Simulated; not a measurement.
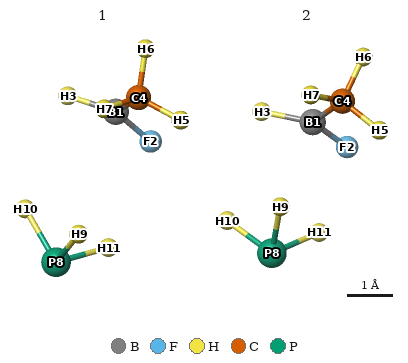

Two geometries of CH₇BFP, drawn at one scale. One is the start of a relaxation, the other its converged end. The picture is a ball-and-stick view, seen from a free direction.

Computed with RKS BLYP-D4/6-31G* in the program. Set-up: no spin polarisation; force threshold 0.03 eV/Å; at most 50 steps.

Question: Which geometry has the lower energy?

Answer: Structure 1 is the relaxed one. The run was meant to prepare an end point of a later path (reaction) calculation, from a guessed geometry; whether the relaxed structure still is that end point isn't judged here. After 18 accepted moves (22 points after the start) the energy has fallen by 0.163 eV. Largest force component: 0.56 eV/Å at the start, 0.028 eV/Å at the end. The line search rejected the trial steps at points 2, 6, 10, 17 of the run, counted from 0. The forces were under the threshold at step 11 (counted from 0), but the run went on from there. The largest move after the best rigid fit is that of H9, 0.66 Å. Largest moves by element: H 0.66 Å, P 0.33 Å, B 0.33 Å, F 0.23 Å, C 0.11 Å. Some distances before and after: P8–H11 1.425 → 1.435 Å, B1–F2 1.339 → 1.345 Å, P8–H10 1.433 → 1.438 Å. Among the angles between lasting bonds that change: B1–C4–H7 114.2° → 111.0°, H5–C4–H6 105.5° → 108.1°, B1–C4–H6 106.8° → 109.0°. Among other motions, groups turn about B1–C4 by about 25°. The run took 67 s on 1 thread of Arm Neoverse V1 (shared host), peak memory 0.14 GiB.
